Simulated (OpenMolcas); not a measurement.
# Single-point calculation, with input and output: CH5FOSn (part 1 of 2)

- system: CH5FOSn
- method: MC-PDFT (ftPBE)/def2-SVP (OpenMolcas 26.06)

A bond length was changed on purpose from its optimised value.

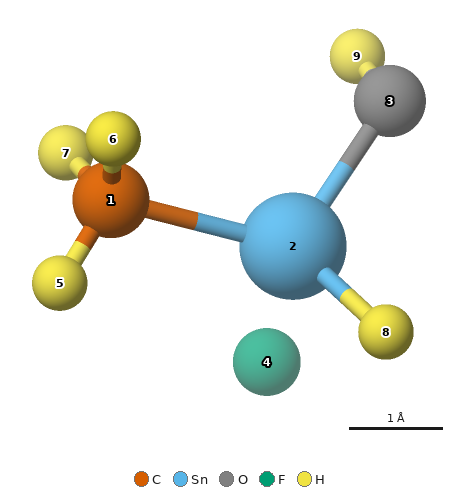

The structure (ball-and-stick view, seen at a tilt; atoms are numbered from 1 in the order of the input). Sticks mark near contacts.

### Input
```
>>> EXPORT MOLCAS_PRINT=2

&GATEWAY
  BasLib = $CurrDir
  Coord = geom.xyz
  Basis = def2-SVP
  Group = NoSym

&SEWARD

&RASSCF
  FileOrb = $CurrDir/step2.RasOrb
  Spin = 1
  Nactel = 2 0 0
  Inactive = 24
  Ras2 = 2
  OrbListing = Nothing
  OrbAppear = Compact

&MCPDFT
  KSDFT = FT:PBE
```

### File geom.xyz
```
9

C     -0.245395     1.572492     0.338083
Sn    -0.168595    -0.505808     0.748283
O      1.630005    -1.094808     1.235683
F     -0.613200    -1.596000    -1.464600
H     -1.259095     1.854992     0.054883
H      0.059005     2.136992     1.219183
H      0.432405     1.790692    -0.486917
H     -1.206095    -1.225408     1.882483
H      2.280305    -0.966808     0.541283
```

Run on 1 thread of Intel Xeon (Granite Rapids), 64 GiB of memory available, shared host.

Command:
```bash
export MOLCAS_MEM=1860
pymolcas step8.input > step8.log
```

### Log
```
--- Start Module: gateway ---

                                              &GATEWAY

                       available to each process: 1.9 GB of memory, 1 thread

 Basis Set     1 Label: C.DEF2-SVP
 Basis set is read from library:.
 basistype.tbl is not found

 Basis Set     2 Label: SN.DEF2-SVP
 Basis set is read from library:.
 basistype.tbl is not found

 Basis Set     3 Label: O.DEF2-SVP
 Basis set is read from library:.
 basistype.tbl is not found

 Basis Set     4 Label: F.DEF2-SVP
 Basis set is read from library:.
 basistype.tbl is not found

 Basis Set     5 Label: H.DEF2-SVP
 Basis set is read from library:.
 basistype.tbl is not found

++    Symmetry information:
      ---------------------

                    Character Table for C1

                             E
                    a        1  x, y, xy, Rz, z, xz, Ry, yz, Rx, I
--

++    Basis set information:
      ----------------------

      Basis set label: C.DEF2-SVP.........

      Electronic valence basis set:
      ------------------
      Associated Effective Charge   6.000000 au
      Associated Actual Charge      6.000000 au
      Nuclear Model: Point charge

      Shell  nPrim  nBasis  Cartesian Spherical Contaminant
         s       7       3        X
         p       4       2        X
         d       1       1                 X

      Basis set label: SN.DEF2-SVP....ECP.....

      Electronic valence basis set:
      ------------------
      Associated Effective Charge  22.000000 au
      Associated Actual Charge     50.000000 au
      Nuclear Model: Point charge

      Shell  nPrim  nBasis  Cartesian Spherical Contaminant
         s      10       4        X
         p       7       4        X
         d       6       2                 X

      Pseudo Potential specification:
      =======================================

      Number of Core Electrons:  28

      Potential  nTerms
           H       2
         s-H       4
         p-H       6
         d-H       6

      Effective Core Potential specification:
      =======================================

      Basis set label: O.DEF2-SVP.........

      Electronic valence basis set:
      ------------------
      Associated Effective Charge   8.000000 au
      Associated Actual Charge      8.000000 au
      Nuclear Model: Point charge

      Shell  nPrim  nBasis  Cartesian Spherical Contaminant
         s       7       3        X
         p       4       2        X
         d       1       1                 X

      Basis set label: F.DEF2-SVP.........

      Electronic valence basis set:
      ------------------
      Associated Effective Charge   9.000000 au
      Associated Actual Charge      9.000000 au
      Nuclear Model: Point charge

      Shell  nPrim  nBasis  Cartesian Spherical Contaminant
         s       7       3        X
         p       4       2        X
         d       1       1                 X

      Basis set label: H.DEF2-SVP.........

      Electronic valence basis set:
      ------------------
      Associated Effective Charge   1.000000 au
      Associated Actual Charge      1.000000 au
      Nuclear Model: Point charge

      Shell  nPrim  nBasis  Cartesian Spherical Contaminant
         s       4       2        X
         p       1       1        X
--

++    Molecular structure info:
      -------------------------

                    ************************************************
                    **** Cartesian Coordinates / bohr, angstrom ****
                    ************************************************

     Center  Label                x              y              z                     x              y              z
        1      C1              -0.463729       2.971579       0.638884             -0.245395       1.572492       0.338083
        2      SN2             -0.318598      -0.955839       1.414050             -0.168595      -0.505808       0.748283
        3      O3               3.080263      -2.068887       2.335102              1.630005      -1.094808       1.235683
        4      F4              -1.158780      -3.016003      -2.767693             -0.613200      -1.596000      -1.464600
        5      H5              -2.379345       3.505427       0.103714             -1.259095       1.854992       0.054883
        6      H6               0.111503       4.038330       2.303922              0.059005       2.136992       1.219183
        7      H7               0.817127       3.383917      -0.920140              0.432405       1.790692      -0.486917
        8      H8              -2.279189      -2.315686       3.557377             -1.206095      -1.225408       1.882483
        9      H9               4.309152      -1.827002       1.022877              2.280305      -0.966808       0.541283

                    ***************************************
                    *    InterNuclear Distances / bohr    *
                    ***************************************

               1 C1            2 SN2           3 O3            4 F4            5 H5            6 H6
    1 C1       0.000000
    2 SN2      4.005815        0.000000
    3 O3       6.390879        3.693166        0.000000
    4 F4       6.923800        4.736787        6.701122        0.000000
    5 H5       2.059365        5.085916        8.115380        7.229371        0.000000
    6 H6       2.059417        5.091029        6.790626        8.780575        3.365891        0.000000
    7 H7       2.059411        5.056856        6.741770        6.948139        3.358641        3.364630
    8 H8       6.306240        3.207328        5.502599        6.461600        6.769281        6.903627
    9 H9       6.778955        4.725253        1.814005        6.758729        8.603235        7.325534

               7 H7            8 H8            9 H9
    7 H7       0.000000
    8 H8       7.881675        0.000000
    9 H9       6.566828        7.075927        0.000000

                    *******************************************
                    *    InterNuclear Distances / angstrom    *
                    *******************************************

               1 C1            2 SN2           3 O3            4 F4            5 H5            6 H6
    1 C1       0.000000
    2 SN2      2.119786        0.000000
    3 O3       3.381908        1.954339        0.000000
    4 F4       3.663917        2.506600        3.546081        0.000000
    5 H5       1.089769        2.691351        4.294474        3.825618        0.000000
    6 H6       1.089797        2.694056        3.593445        4.646480        1.781153        0.000000
    7 H7       1.089793        2.675973        3.567591        3.676797        1.777317        1.780485
    8 H8       3.337119        1.697245        2.911850        3.419331        3.582149        3.653242
    9 H9       3.587268        2.500496        0.959930        3.576565        4.552636        3.876506

               7 H7            8 H8            9 H9
    7 H7       0.000000
    8 H8       4.170803        0.000000
    9 H9       3.475016        3.744419        0.000000

                    **************************************
                    *    Valence Bond Angles / degree    *
                    **************************************
                          Atom centers                 Phi
                      5 H5       1 C1       6 H6       109.61
                      5 H5       1 C1       7 H7       109.26
                      6 H6       1 C1       7 H7       109.55
--

            Nuclear Potential Energy            200.91415849 au

--- Stop Module: gateway /rc=_RC_ALL_IS_WELL_ ---

--- Start Module: seward ---

                                              &SEWARD

                       available to each process: 1.9 GB of memory, 1 thread

               SEWARD will generate:
                  Multipole Moment integrals up to order  2
                  Kinetic Energy integrals
                  Nuclear Attraction integrals (point charge)
                  One-Electron Hamiltonian integrals modified with ECP contributions
                  Velocity integrals
                  Pseudo Potential integrals
                  Orbital angular momentum around ( -0.0926  -0.9451   0.9777 )
                  Velocity quadrupole around ( -0.0926  -0.9451   0.9777 )
                  Two-Electron Repulsion integrals

                   Integrals are discarded if absolute value <: 1.00E-14
                   Integral cutoff threshold is set to       <: 1.00E-16

            Nuclear Potential Energy            200.91415849 au

      Basis set specifications :
      Symmetry species         a
      Basis functions           93

--- Stop Module: seward /rc=_RC_ALL_IS_WELL_ ---
--- Module seward spent 1 second ---

--- Start Module: rasscf ---

                                              &RASSCF

                       available to each process: 1.9 GB of memory, 1 thread

      Header of the ONEINT file:
      --------------------------

      OrdInt status: non-squared

      Cartesian coordinates in angstrom:
      -----------------------------------------------------
      No.  Label        X            Y            Z
      -----------------------------------------------------
       1   C1        -0.24539500   1.57249200   0.33808300
       2   SN2       -0.16859500  -0.50580800   0.74828300
       3   O3         1.63000500  -1.09480800   1.23568300
       4   F4        -0.61320000  -1.59600000  -1.46460000
       5   H5        -1.25909500   1.85499200   0.05488300
       6   H6         0.05900500   2.13699200   1.21918300
       7   H7         0.43240500   1.79069200  -0.48691700
       8   H8        -1.20609500  -1.22540800   1.88248300
       9   H9         2.28030500  -0.96680800   0.54128300
      -----------------------------------------------------
      Nuclear repulsion energy =  200.91415849

++    Wave function specifications:
      -----------------------------

      Number of closed shell electrons          48
      Number of electrons in active shells       2
      Max number of holes in RAS1 space          0
      Max nr of electrons in RAS3 space          0
      Number of inactive orbitals               24
      Number of active orbitals                  2
      Number of secondary orbitals              67
      Spin quantum number                      0.0
      State symmetry                             1
--

++    Orbital specifications:
      -----------------------

      Symmetry species                           1
                                                 a
      Frozen orbitals                            0
      Inactive orbitals                         24
      Active orbitals                            2
      RAS1 orbitals                              0
      RAS2 orbitals                              2
      RAS3 orbitals                              0
      Secondary orbitals                        67
      Deleted orbitals                           0
      Number of basis functions                 93
--

++    CI expansion specifications:
      ----------------------------

      Number of CSFs                             3
      Number of spin combinations                3
      Number of determinants                     4
      Number of root(s) required                 1
      Root chosen for geometry opt.              1
      CI root used                               1

      highest root included in the CI            1
      max. size of the explicit Hamiltonian      3
--

++    Optimization specifications:
      ----------------------------
```

Cost: the OpenMolcas run behind this (9 atoms in its input) took 5.7 s of wall time on one thread of Intel Xeon 6975P-C (Granite Rapids). The machine was shared with other jobs, which can slow a run.
